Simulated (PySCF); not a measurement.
# C₆H₁₀Cl₂: a tour of settings, part 2 of 2

PySCF 2.14.0. Atoms count from 0.

### 5 Indirect couplings: revPBE/pcSseg-1 in dimethylsulfoxide

Job settings and geometry (Å):

```
{"job": {"kind": "j", "xc": "revPBE", "basis": "pcSseg-1", "solvent": "dimethylsulfoxide", "grid": 3}, "charge": 0, "multiplicity": 1}
Cl    -0.995068    -2.134975    -1.011169
C     -0.833086    -1.145822     0.479311
C      0.637317    -1.037186     0.861098
C      1.421855    -0.218998    -0.163680
C      0.790879     1.156362    -0.318549
Cl     1.716077     2.107361    -1.524855
C     -0.657252     1.037829    -0.768652
C     -1.453606     0.226438     0.252346
H     -1.387581    -1.693004     1.246501
H      1.073217    -2.033526     0.945304
H      0.696555    -0.556542     1.840901
H      1.406708    -0.731889    -1.126787
H      2.460275    -0.123098     0.156295
H      0.858954     1.719500     0.617073
H     -1.099475     2.028816    -0.879911
H     -0.692084     0.536782    -1.737413
H     -2.483424     0.116637    -0.090249
H     -1.469020     0.751630     1.210781
```

With the program's defaults for keys left out, this is: revPBE/pcSseg-1 indirect spin-spin coupling, non-relativistic, IEF-PCM dimethylsulfoxide.

What it wrote:

```text
coarse grid: 15968 points
cycle   1  E = -1154.6527360158  dE =  6.389e-01  |g| = 4.897e-01  |ddm| = 3.854e+00
cycle   2  E = -1154.5975961391  dE =  5.514e-02  |g| = 6.847e-01  |ddm| = 1.129e+00
cycle   3  E = -1154.7160696015  dE = -1.185e-01  |g| = 1.016e-01  |ddm| = 6.803e-01
cycle   4  E = -1154.7183036338  dE = -2.234e-03  |g| = 3.508e-02  |ddm| = 1.545e-01
cycle   5  E = -1154.7185341875  dE = -2.306e-04  |g| = 1.274e-02  |ddm| = 4.147e-02
cycle   6  E = -1154.7185727828  dE = -3.860e-05  |g| = 2.511e-03  |ddm| = 1.182e-02
cycle   7  E = -1154.7185741787  dE = -1.396e-06  |g| = 4.619e-04  |ddm| = 2.966e-03
final grid: 220552 points
cycle   8  E = -1154.7758105833  dE = -1.109e-04  |g| = 1.504e-02  |ddm| = 5.442e-02
cycle   9  E = -1154.7757263485  dE =  8.423e-05  |g| = 2.293e-02  |ddm| = 3.431e-02
cycle  10  E = -1154.7758582498  dE = -1.319e-04  |g| = 3.923e-03  |ddm| = 2.428e-02
cycle  11  E = -1154.7758613956  dE = -3.146e-06  |g| = 7.299e-04  |ddm| = 4.891e-03
cycle  12  E = -1154.7758615195  dE = -1.238e-07  |g| = 1.631e-04  |ddm| = 7.030e-04
cycle  13  E = -1154.7758615254  dE = -5.935e-09  |g| = 4.666e-05  |ddm| = 1.909e-04
cycle  14  E = -1154.7758615259  dE = -5.152e-10  |g| = 7.548e-06  |ddm| = 5.308e-05
converged SCF energy = -1154.7758615259

Indirect spin-spin couplings (Hz)
  i      j    bonds     total        FC       PSO       DSO        SD
  1 C    2 C    1     45.298    46.109    -1.112     0.301         -
  1 C    3 C    2     -2.415    -2.369    -0.124     0.078         -
  1 C    4 C    3      1.774     1.811    -0.108     0.072         -
  1 C    6 C    2     -2.418    -2.371    -0.124     0.078         -
  1 C    7 C    1     45.308    46.121    -1.113     0.301         -
  1 C    8 H    1    164.681   163.605    -0.162     1.238         -
  1 C    9 H    2     -4.831    -4.749    -0.183     0.102         -
  1 C   10 H    2      3.920     3.783    -0.008     0.145         -
  1 C   11 H    3      2.287     2.206    -0.122     0.203         -
  1 C   12 H    3      7.117     7.147     0.274    -0.304         -
  1 C   14 H    3      7.121     7.151     0.274    -0.304         -
  1 C   15 H    3      2.294     2.214    -0.123     0.203         -
  1 C   16 H    2     -4.825    -4.743    -0.183     0.101         -
  1 C   17 H    2      3.929     3.792    -0.008     0.146         -
  2 C    3 C    1     42.573    42.770    -0.467     0.270         -
  2 C    4 C    2     -0.560    -0.432    -0.214     0.086         -
  2 C    6 C    3      1.855     1.889    -0.072     0.038         -
  2 C    7 C    2     -0.503    -0.325    -0.234     0.056         -
  2 C    8 H    2     -1.198    -1.136    -0.092     0.030         -
  2 C    9 H    1    146.331   144.456     0.834     1.041         -
  2 C   10 H    1    145.230   143.267     0.912     1.051         -
  2 C   11 H    2     -3.233    -3.318    -0.005     0.090         -
  2 C   12 H    2     -2.601    -2.651     0.037     0.013         -
  2 C   13 H    3      1.145     1.089    -0.126     0.182         -
  2 C   14 H    4     -0.254    -0.208     0.260    -0.306         -
  2 C   15 H    4     -0.197    -0.195     0.041    -0.044         -
  2 C   16 H    3      6.069     6.143     0.297    -0.372         -
  2 C   17 H    3      0.771     0.727    -0.090     0.133         -
  3 C    4 C    1     45.389    46.206    -1.127     0.311         -
  3 C    6 C    2     -1.025    -0.917    -0.174     0.067         -
  3 C    7 C    3      1.850     1.884    -0.072     0.038         -
  3 C    8 H    3      5.193     5.242     0.299    -0.348         -
  3 C    9 H    2     -2.251    -2.317     0.034     0.032         -
  3 C   10 H    2     -2.776    -2.824     0.017     0.031         -
  3 C   11 H    1    147.566   145.614     0.758     1.194         -
  3 C   12 H    1    146.096   144.162     0.862     1.071         -
  3 C   13 H    2     -1.074    -1.059    -0.092     0.076         -
  3 C   14 H    3      5.157     5.221     0.296    -0.360         -
  3 C   15 H    3      2.258     2.176    -0.139     0.221         -
  3 C   16 H    4     -0.447    -0.404     0.266    -0.309         -
  4 C    6 C    1     45.369    46.185    -1.126     0.311         -
  4 C    7 C    2     -0.565    -0.436    -0.214     0.086         -
  4 C    8 H    4     -0.526    -0.531     0.247    -0.242         -
  4 C    9 H    3      9.809     9.778     0.322    -0.290         -
  4 C   10 H    3      1.921     1.780    -0.099     0.240         -
  4 C   11 H    2     -4.298    -4.283    -0.209     0.194         -
  4 C   12 H    2     -4.827    -4.741    -0.197     0.112         -
  4 C   13 H    1    163.881   162.788    -0.228     1.321         -
  4 C   14 H    2     -4.828    -4.742    -0.197     0.112         -
  4 C   15 H    2     -4.304    -4.289    -0.210     0.194         -
  4 C   16 H    3      9.794     9.763     0.322    -0.290         -
  4 C   17 H    3      1.910     1.770    -0.098     0.239         -
  6 C    7 C    1     42.568    42.766    -0.468     0.270         -
  6 C    8 H    3      5.196     5.244     0.299    -0.348         -
  6 C    9 H    4     -0.447    -0.404     0.266    -0.309         -
  6 C   11 H    3      2.246     2.164    -0.139     0.221         -
  6 C   12 H    3      5.155     5.219     0.296    -0.360         -
  6 C   13 H    2     -1.076    -1.060    -0.092     0.076         -
  6 C   14 H    1    146.121   144.188     0.862     1.071         -
  6 C   15 H    1    147.550   145.597     0.759     1.194         -
  6 C   16 H    2     -2.250    -2.316     0.034     0.032         -
  6 C   17 H    2     -2.782    -2.830     0.017     0.031         -
  7 C    8 H    2     -1.206    -1.144    -0.093     0.031         -
  7 C    9 H    3      6.071     6.145     0.297    -0.372         -
  7 C   10 H    3      0.778     0.735    -0.090     0.133         -
  7 C   11 H    4     -0.196    -0.193     0.042    -0.044         -
  7 C   12 H    4     -0.254    -0.207     0.260    -0.306         -
  7 C   13 H    3      1.144     1.088    -0.126     0.182         -
  7 C   14 H    2     -2.598    -2.647     0.037     0.012         -
  7 C   15 H    2     -3.232    -3.318    -0.005     0.091         -
  7 C   16 H    1    146.330   144.455     0.835     1.040         -
  7 C   17 H    1    145.229   143.267     0.912     1.051         -
  8 H    9 H    3      2.237     2.068     0.138     0.031         -
  8 H   10 H    3      1.741     1.523    -0.044     0.262         -
  8 H   11 H    4     -0.743    -0.504     1.257    -1.496         -
  8 H   12 H    4      0.268     0.400     1.424    -1.556         -
  8 H   14 H    4      0.268     0.399     1.424    -1.556         -
  8 H   15 H    4     -0.742    -0.504     1.257    -1.495         -
  8 H   16 H    3      2.237     2.069     0.138     0.031         -
  8 H   17 H    3      1.737     1.519    -0.046     0.264         -
  9 H   10 H    2    -13.744   -13.906     1.942    -1.780         -
  9 H   11 H    3      2.291     2.059    -0.075     0.307         -
  9 H   12 H    3      2.563     2.429     0.127     0.007         -
  9 H   13 H    4     -0.443    -0.390     1.189    -1.242         -
  9 H   16 H    4      2.135     2.393     1.493    -1.751         -
 10 H   11 H    3     10.026    10.223     2.169    -2.366         -
 10 H   12 H    3      2.121     2.002     0.036     0.083         -
 10 H   13 H    4      0.172    -0.261    -1.416     1.849         -
 10 H   15 H    5     -0.180    -0.019     1.179    -1.340         -
 10 H   17 H    4      0.463     0.155    -1.323     1.631         -
 11 H   12 H    2    -12.209   -12.567     1.827    -1.469         -
 11 H   13 H    3      9.168     9.372     2.117    -2.321         -
 11 H   14 H    4     -0.462    -0.345     1.191    -1.308         -
 11 H   17 H    5     -0.180    -0.019     1.179    -1.340         -
 12 H   13 H    3      2.462     2.236    -0.015     0.241         -
 12 H   14 H    4      1.497     1.740     1.493    -1.736         -
 12 H   15 H    4     -0.460    -0.343     1.191    -1.308         -
 13 H   14 H    3      2.465     2.239    -0.014     0.240         -
 13 H   15 H    3      9.179     9.383     2.117    -2.322         -
 13 H   16 H    4     -0.449    -0.395     1.189    -1.242         -
 13 H   17 H    4      0.161    -0.272    -1.415     1.847         -
 14 H   15 H    2    -12.222   -12.580     1.827    -1.469         -
 14 H   16 H    3      2.561     2.427     0.127     0.008         -
 14 H   17 H    3      2.121     2.002     0.037     0.082         -
 15 H   16 H    3      2.286     2.054    -0.074     0.306         -
 15 H   17 H    3     10.032    10.229     2.170    -2.366         -
 16 H   17 H    2    -13.730   -13.892     1.941    -1.779         -
```

Wall time 19 s (1 thread of AMD EPYC 9R45, shared host); peak memory 0.85 GiB.

This basis has no tight s functions, so the Fermi-contact terms are rough.

This run: J(C1,H8) 164.3 Hz, J(C2,H9) 146.9 Hz, J(C2,H10) 145.7 Hz (means over like pairs).

### 6 Shielding tensors: B97-D/pcSseg-0

The job, as its differences from that of step 5:

```diff
@@ -1,2 +1,2 @@
-{"job": {"kind": "j", "xc": "revPBE", "basis": "pcSseg-1", "solvent": "dimethylsulfoxide", "grid": 3}, "charge": 0, "multiplicity": 1}
+{"job": {"kind": "nmr", "xc": "B97-D", "basis": "pcSseg-0", "pop": false, "scf": {"guess": "random", "max_cycle": 62}}, "charge": 0, "multiplicity": 1}
 Cl    -0.995068    -2.134975    -1.011169
```

Method: GIAO B97-D/pcSseg-0 NMR shielding, non-relativistic, gas phase.

What it wrote:

```text
start from random orthonormal orbitals
final grid: 144464 points
cycle   1  E = -1089.0586784424  dE = -4.245e+02  |g| = 5.930e+00  |ddm| = 4.644e+02
cycle   2  E = -1066.5340380934  dE =  2.252e+01  |g| = 1.041e+01  |ddm| = 8.862e+01
cycle   3  E = -1113.7657276712  dE = -4.723e+01  |g| = 7.538e+00  |ddm| = 6.923e+01
cycle   4  E = -1121.5678403970  dE = -7.802e+00  |g| = 7.486e+00  |ddm| = 7.535e+01
cycle   5  E = -1134.2660951309  dE = -1.270e+01  |g| = 6.017e+00  |ddm| = 5.101e+01
cycle   6  E = -1138.5100460125  dE = -4.244e+00  |g| = 5.781e+00  |ddm| = 2.660e+01
cycle   7  E = -1140.4931372709  dE = -1.983e+00  |g| = 5.345e+00  |ddm| = 2.403e+01
cycle   8  E = -1143.1275854399  dE = -2.634e+00  |g| = 4.915e+00  |ddm| = 2.090e+01
cycle   9  E = -1145.2302830151  dE = -2.103e+00  |g| = 4.362e+00  |ddm| = 1.996e+01
cycle  10  E = -1114.1085061389  dE =  3.112e+01  |g| = 6.909e+00  |ddm| = 4.760e+01
cycle  11  E = -1153.0018074773  dE = -3.889e+01  |g| = 1.113e+00  |ddm| = 4.185e+01
cycle  12  E = -1153.1794809582  dE = -1.777e-01  |g| = 8.976e-01  |ddm| = 3.811e+00
cycle  13  E = -1153.3656873372  dE = -1.862e-01  |g| = 2.697e-01  |ddm| = 1.870e+00
cycle  14  E = -1153.3848066354  dE = -1.912e-02  |g| = 9.504e-02  |ddm| = 5.471e-01
cycle  15  E = -1153.3870974797  dE = -2.291e-03  |g| = 2.331e-02  |ddm| = 1.691e-01
cycle  16  E = -1153.3872378124  dE = -1.403e-04  |g| = 7.154e-03  |ddm| = 4.376e-02
cycle  17  E = -1153.3872493344  dE = -1.152e-05  |g| = 2.930e-03  |ddm| = 1.397e-02
cycle  18  E = -1153.3872515048  dE = -2.170e-06  |g| = 8.443e-04  |ddm| = 5.834e-03
cycle  19  E = -1153.3872516967  dE = -1.919e-07  |g| = 1.380e-04  |ddm| = 1.693e-03
cycle  20  E = -1153.3872517020  dE = -5.338e-09  |g| = 4.299e-05  |ddm| = 3.434e-04
cycle  21  E = -1153.3872517024  dE = -4.038e-10  |g| = 2.099e-05  |ddm| = 9.823e-05
converged SCF energy = -1153.3872517024

GIAO shielding tensors (ppm)
atom      isotropic    diamagn.    paramagn.     s11        s22        s33       span
  0 Cl     806.759    1145.638    -338.878    560.680    787.409   1072.189    511.510
  1 C      125.451     245.577    -120.127     89.273    118.490    168.590     79.317
  2 C      150.939     241.976     -91.037    141.063    145.257    166.496     25.433
  3 C      155.099     240.421     -85.322    138.921    148.254    178.123     39.201
  4 C      123.535     241.597    -118.062     90.362    119.084    161.160     70.799
  5 Cl     760.842    1144.716    -383.874    547.460    661.027   1074.039    526.579
  6 C      155.077     240.427     -85.350    138.870    148.259    178.102     39.232
  7 C      150.959     241.990     -91.032    141.136    145.257    166.483     25.347
  8 H       29.294      31.932      -2.638     24.475     28.006     35.401     10.927
  9 H       31.331      30.305       1.025     26.275     29.427     38.290     12.014
 10 H       31.599      29.246       2.353     27.450     29.567     37.781     10.331
 11 H       30.925      27.149       3.776     26.929     32.237     33.609      6.680
 12 H       31.548      30.050       1.498     25.746     30.973     37.925     12.179
 13 H       29.934      29.020       0.913     25.254     31.494     33.054      7.800
 14 H       31.547      30.053       1.494     25.743     30.977     37.921     12.178
 15 H       30.928      27.152       3.775     26.937     32.237     33.609      6.673
 16 H       31.330      30.300       1.029     26.276     29.422     38.290     12.014
 17 H       31.598      29.248       2.350     27.452     29.565     37.778     10.326
```

Wall time 17 s (1 thread of AMD EPYC 9R45, shared host); peak memory 0.64 GiB.

Despite a poor start guess, the SCF converged in 21 cycles.

Key values: σ C1 124.5, C2 153.0, Cl0 784, H8 29.61, H9 31.13 ppm (means over like atoms).

### 7 Run by run: NMR shifts

Shifts (ppm), means over like atoms, with basis size and wall time:

| run | C1 | C2 | H8 | H9 | H10 | functions | time |
| --- | --- | --- | --- | --- | --- | --- | --- |
| BP86/pcSseg-1 | 66.5 | 38.4 | 4.04 | 2.30 | 1.86 | 200 | 32 s |
| WP04/pcSseg-0 | 68.6 | 37.7 | 3.60 | 2.13 | 1.69 | 100 | 7.9 s |
| B97-D/pcSseg-0 | 65.8 | 37.3 | 3.72 | 2.21 | 1.76 | 100 | 17 s |

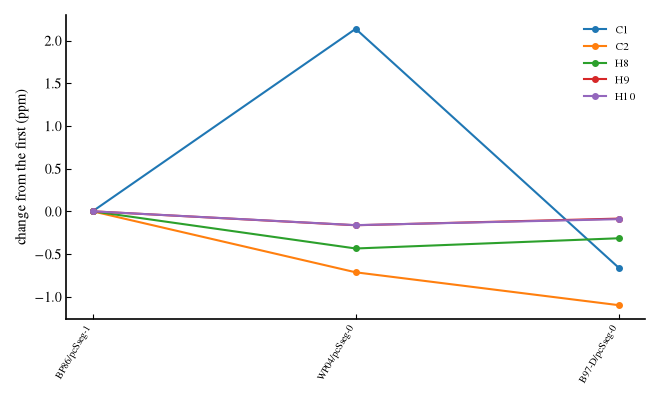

How the tabulated atoms move from run to run.

### 8 Run by run: spin-spin couplings

Couplings (Hz), each a mean over the pairs like the one named, with basis size and wall time:

| run | C1–H8 | C2–H9 | C2–H10 | C1–C2 | C2–C3 | H9–H10 | H9–H12 | functions | time |
| --- | --- | --- | --- | --- | --- | --- | --- | --- | --- |
| PBE0/3-21G in chloroform | 119.2 | 107.3 | 105.2 | 29.0 | 28.5 | -13.8 | 5.3 | 100 | 9.6 s |
| revPBE/pcSseg-1 in dimethylsulfoxide | 164.3 | 146.9 | 145.7 | 45.3 | 42.6 | -13.0 | 6.3 | 200 | 19 s |

### 9 Results

This closing draws on all 2 parts.

| quantity | value |
| --- | --- |
| ¹³C shifts against TMS (BP86/pcSseg-1, means over atoms taken as alike) | 66.5, 38.4 ppm |
| ¹H shifts against TMS (BP86/pcSseg-1, means over atoms taken as alike) | 4.04, 2.30, 1.86 ppm |
| shieldings of Cl (BP86/pcSseg-1, a mean where the table joins atoms) | Cl0 748.1 ppm |
| largest coupling of the table (PBE0/3-21G) | ¹J(C,H) C1–H8, 119.2 Hz (mean over like pairs) |
| range of the shift of C1 (with its like atoms) | 65.8 to 68.6 ppm |
| range of J(C1,H8), mean over like pairs | 119.2 to 164.3 Hz |

Single values in the summary come from the first sound run of each kind (BP86/pcSseg-1; PBE0/3-21G), which need not be the best level. The most deshielded hydrogen is H8, H13 (mean) (hydrogen on an sp3 CH bonded to Cl), at 4.04 ppm: its carbon carries Cl, an electronegative neighbour. At BP86/pcSseg-1: The widest tensor belongs to Cl0, Cl5: span 540 ppm, with a paramagnetic part of -398 ppm. The basis of PBE0/3-21G has no polarisation functions, so its couplings are far from converged. In the run at PBE0/3-21G, the largest coupling of the table is C1–H8 (mean over like pairs), 119.2 Hz, of which the Fermi-contact term gives 117.8 Hz. Couplings across rotatable bonds belong to this one conformer; where others are populated, the observed values are averages. Among the atoms with a shift in every run: In ppm, C1 (with its like atoms) moves most: its shift spreads over 2.8 ppm, from 65.8 (B97-D/pcSseg-0) to 68.6 (WP04/pcSseg-0). The coupling C1–H8, as a mean over pairs of its kind, runs from 119.2 Hz (PBE0/3-21G in chloroform) to 164.3 Hz (revPBE/pcSseg-1 in dimethylsulfoxide). Couplings from bases without tight functions are rough.
